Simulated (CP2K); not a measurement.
# MNDOD run of C2H2F2O (SMILES OC=C(F)F)

Aim: the energy change on altering one bond length of C2H2F2O at MNDOD, from 2 runs. 

The calculation is run with CP2K 2026.2.

1 further run of the same task is left out (set aside as unsound or not needed).

### 1 The structure to begin with

C2H2F2O: 7 atoms, total charge 0, spin state singlet. As SMILES, `OC=C(F)F`. The coordinates come from a GFN2-xTB relaxation. This is one conformer, not always the lowest.

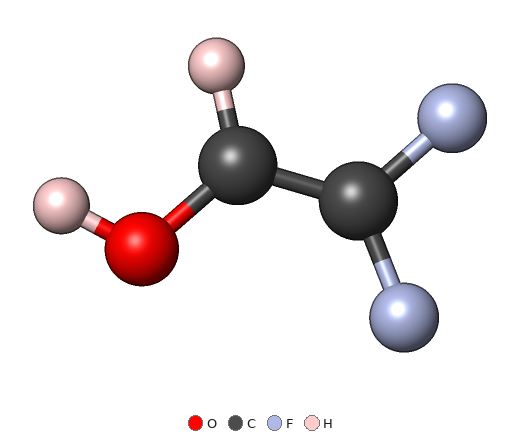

The structure, seen from a chosen angle (oxygen red, carbon dark grey, fluorine light blue, hydrogen pink).

### 2 Energy and forces at MNDOD

gas.inp reads:

```
&GLOBAL
    PROJECT gas
    RUN_TYPE ENERGY_FORCE
    PRINT_LEVEL MEDIUM
&END GLOBAL

&FORCE_EVAL
    METHOD QUICKSTEP
    &DFT
        CHARGE 0
        MULTIPLICITY 1
        &QS
            METHOD MNDOD
            EPS_DEFAULT 1.0E-10
            &SE
                &COULOMB
                    CUTOFF [angstrom] 50
                    RC_RANGE [angstrom] 0
                &END COULOMB
                &EXCHANGE
                    CUTOFF [angstrom] 50
                    RC_RANGE [angstrom] 0
                &END EXCHANGE
            &END SE
        &END QS
        &POISSON
            PERIODIC NONE
            POISSON_SOLVER ANALYTIC
        &END POISSON
        &SCF
            SCF_GUESS ATOMIC
            EPS_SCF 1.0E-07
            MAX_SCF 50
            &OT ON
                MINIMIZER CG
                PRECONDITIONER FULL_ALL
            &END OT
            &OUTER_SCF
                EPS_SCF 1.0E-07
                MAX_SCF 8
            &END OUTER_SCF
        &END SCF
        &PRINT
            &MOMENTS
                PERIODIC F
                REFERENCE COM
                MAX_MOMENT 1
            &END MOMENTS
            &MO_CUBES
                NLUMO 3
                NHOMO -1
                WRITE_CUBE F
            &END MO_CUBES
            &HIRSHFELD OFF
            &END HIRSHFELD
        &END PRINT
    &END DFT
    &SUBSYS
        &CELL
            ABC [angstrom] 19.6 18.9 17.7
            PERIODIC NONE
        &END CELL
        &COORD
            SCALED T
            O    0.42220000   0.53518995   0.52223446
            C    0.49132092   0.53087037   0.51927797
            C    0.52350816   0.47743228   0.48648644
            F    0.49558061   0.42196825   0.45259718
            F    0.59145000   0.47346085   0.48391017
            H    0.40855000   0.57803175   0.54740282
            H    0.52191888   0.57215079   0.54447458
        &END COORD
    &END SUBSYS
    &PRINT
        &FORCES ON
        &END FORCES
    &END PRINT
&END FORCE_EVAL
```

On the command line:

```
$ OMP_NUM_THREADS=1 cp2k.psmp gas.inp > gas.out
```

What it wrote:

```text
CP2K| version string:                                       CP2K version 2026.2
[...]
 GLOBAL| Method name                                                        CP2K
[...]
 GLOBAL| Run type                                                   ENERGY_FORCE
[...]
                             - Atoms:                                          7
[...]
                             - Spherical basis functions:                     22
[...]
 Number of electrons:                                                         30
[...]
     1 OT CG       0.15E+00    0.0     0.44208274       -51.7096770909 -5.17E+01
[...]
     3 OT CG       0.39E+00    0.0     0.00000004       -57.5220325572 -3.92E-12
  *** SCF run converged in     3 steps ***
  Core-core repulsion energy [eV]:                           2306.02710075912864
  Core Hamiltonian energy [eV]:                             -2604.85600761327623
  Two-electron integral energy [eV]:                        -2532.85040254072328
  Electronic energy [eV]:                                   -3871.28120888363765
  Total energy [eV]:                                        -1565.25410812450900
  Atomic reference energy [eV]:                              1559.61054534094933
  Heat of formation [kcal/mol]:                              -130.14365982386133
[...]
 SE_DIPOLE| Moment [Debye]          0.59237644      -3.00503913      -1.69295224
 SE_DIPOLE| Derivative [a.u.]       0.00000000       0.00000000       0.00000000
 *** WARNING in qs_scf_post_se.F:140 :: Printing of MO cube files not ***
 *** implemented for Semi-Empirical method.                           ***
 ENERGY| Total FORCE_EVAL ( QS ) energy [hartree]            -57.522032557244678
 FORCES| Atomic forces [hartree/bohr]
 FORCES|   Atom     x               y               z               |f|
 FORCES|      1  5.65547840E-04  1.08217605E-02  5.84937521E-03   1.23144442E-02
 FORCES|      2 -3.28617570E-02  4.06997178E-02  2.34896921E-02   5.73421986E-02
 FORCES|      3  3.01896843E-02 -5.20762721E-02 -2.99995697E-02   6.72557012E-02
 FORCES|      4  5.61585709E-03  2.13489319E-03  1.23897318E-03   6.13438459E-03
 FORCES|      5 -8.71399843E-03 -4.97295617E-03 -2.80526723E-03   1.04179454E-02
 FORCES|      6  2.48893274E-03 -1.20833796E-02 -6.61612827E-03   1.39991429E-02
 FORCES|      7  2.71573347E-03  1.54762364E-02  8.84292467E-03   1.80301530E-02
 FORCES| Sum    -2.77555756E-17  1.19348975E-15 -3.60822483E-16
 FORCES| Total atomic force                                       1.24714916E-15
[...]
```

Run time: 1.4 s. Hardware: 1 thread of Intel Xeon 6975P-C (Granite Rapids), shared host; peak memory 0.18 GiB.

### 3 The distorted shape, same level

molecule.inp reads:

```
&GLOBAL
   PROJECT molecule
   RUN_TYPE ENERGY_FORCE
   PRINT_LEVEL MEDIUM
&END
&FORCE_EVAL
   METHOD QUICKSTEP
   &DFT
      &QS
         METHOD MNDOD
         EPS_DEFAULT 1.0E-10
         &SE
            &COULOMB
               CUTOFF [angstrom] 50
               RC_RANGE [angstrom] 0
            &END
            &EXCHANGE
               CUTOFF [angstrom] 50
               RC_RANGE [angstrom] 0
            &END
         &END
      &END
      &POISSON
         PERIODIC NONE
         POISSON_SOLVER ANALYTIC
      &END
      &SCF
         SCF_GUESS ATOMIC
         EPS_SCF 1.0E-07
         MAX_SCF 50
         &OT
            MINIMIZER CG
            PRECONDITIONER FULL_ALL
         &END
         &OUTER_SCF
            EPS_SCF 1.0E-07
            MAX_SCF 8
         &END
      &END
      &PRINT
         &MOMENTS
            PERIODIC F
            REFERENCE COM
            MAX_MOMENT 1
         &END
         &MO_CUBES
            NLUMO 3
            NHOMO -1
            WRITE_CUBE F
         &END
         &HIRSHFELD OFF
         &END
      &END
   &END
   &SUBSYS
      &CELL
         ABC 19.6 19.3 17.9
         PERIODIC NONE
      &END
      &COORD
         SCALED T
         O    0.42220000   0.54396539   0.52785022
         C    0.49132092   0.53973534   0.52492676
         C    0.52350816   0.48740477   0.49250162
         F    0.48580628   0.41408073   0.44726263
         F    0.59145000   0.48351565   0.48995413
         H    0.40855000   0.58591927   0.55273737
         H    0.52191888   0.58016021   0.54984184
      &END
   &END
   &PRINT
      &FORCES ON
      &END
   &END
&END
```

On the command line:

```
$ OMP_NUM_THREADS=1 cp2k.psmp -i molecule.inp -o molecule.out
```

What it wrote:

```text
CP2K| version string:                                       CP2K version 2026.2
[...]
 GLOBAL| Method name                                                        CP2K
[...]
 GLOBAL| Run type                                                   ENERGY_FORCE
[...]
                             - Atoms:                                          7
[...]
                             - Spherical basis functions:                     22
[...]
 Number of electrons:                                                         30
[...]
     1 OT CG       0.15E+00    0.0     0.44420093       -51.8214216227 -5.18E+01
[...]
     4 OT CG       0.44E+00    0.0     0.00000008       -57.3898697308 -5.18E-12
  *** SCF run converged in     4 steps ***
  Core-core repulsion energy [eV]:                           2167.45893371082275
  Core Hamiltonian energy [eV]:                             -2598.65507004230403
  Two-electron integral energy [eV]:                        -2260.92327677946150
  Electronic energy [eV]:                                   -3729.11670843203501
  Total energy [eV]:                                        -1561.65777472121226
  Atomic reference energy [eV]:                              1559.61054534094933
  Heat of formation [kcal/mol]:                               -47.21023478688107
[...]
 SE_DIPOLE| Moment [Debye]          0.05158411      -4.23136733      -2.39546577
 SE_DIPOLE| Derivative [a.u.]       0.00000000       0.00000000       0.00000000
 *** WARNING in qs_scf_post_se.F:140 :: Printing of MO cube files not ***
 *** implemented for Semi-Empirical method.                           ***
 ENERGY| Total FORCE_EVAL ( QS ) energy [hartree]            -57.389869730751073
 FORCES| Atomic forces [hartree/bohr]
 FORCES|   Atom     x               y               z               |f|
 FORCES|      1  3.98324664E-03  1.10404539E-02  5.96114945E-03   1.31640867E-02
 FORCES|      2 -4.41329998E-02  6.94769553E-03  4.19174918E-03   4.48727412E-02
 FORCES|      3  1.28475118E-02 -1.36892526E-01 -7.86027799E-02   1.58376195E-01
 FORCES|      4  7.71160770E-02  1.38889010E-01  7.94894636E-02   1.77639020E-01
 FORCES|      5 -5.64603442E-02 -2.28081542E-02 -1.29236349E-02   6.22495197E-02
 FORCES|      6  1.81755053E-03 -1.18725135E-02 -6.49761013E-03   1.36557315E-02
 FORCES|      7  4.82895806E-03  1.46960344E-02  8.38166262E-03   1.75938776E-02
 FORCES| Sum     2.28983499E-16  2.22044605E-16 -1.62370117E-15
 FORCES| Total atomic force                                       1.65473344E-15
[...]
```

It took 1.3 s on 1 thread of Intel Xeon 6975P-C (Granite Rapids), shared host; peak memory 0.18 GiB.

### 4 What came out

At MNDOD:

```
                                                         quantity            value
                                        first shape: total energy     -57.52203 Eh
                                       first shape: dipole moment           3.50 D
           first shape: heat of formation at this unrelaxed shape  -130.1 kcal/mol
                            first shape: largest force on an atom       3.458 eV/Å
                                    distorted shape: total energy     -57.38987 Eh
                                   distorted shape: dipole moment           4.86 D
       distorted shape: heat of formation at this unrelaxed shape   -47.2 kcal/mol
                        distorted shape: largest force on an atom       9.135 eV/Å
energy change with the C3–F4 bond stretched from 1.326 to 1.790 Å         3.596 eV
```

In words: With the C3–F4 bond stretched from 1.326 to 1.790 Å the energy rises by 3.60 eV (347 kJ/mol). The first shape isn't relaxed at this level, so the change isn't measured from a minimum. The largest force (first shape) is 3.46 eV/Å: the shape isn't a stationary point for this species at this level.
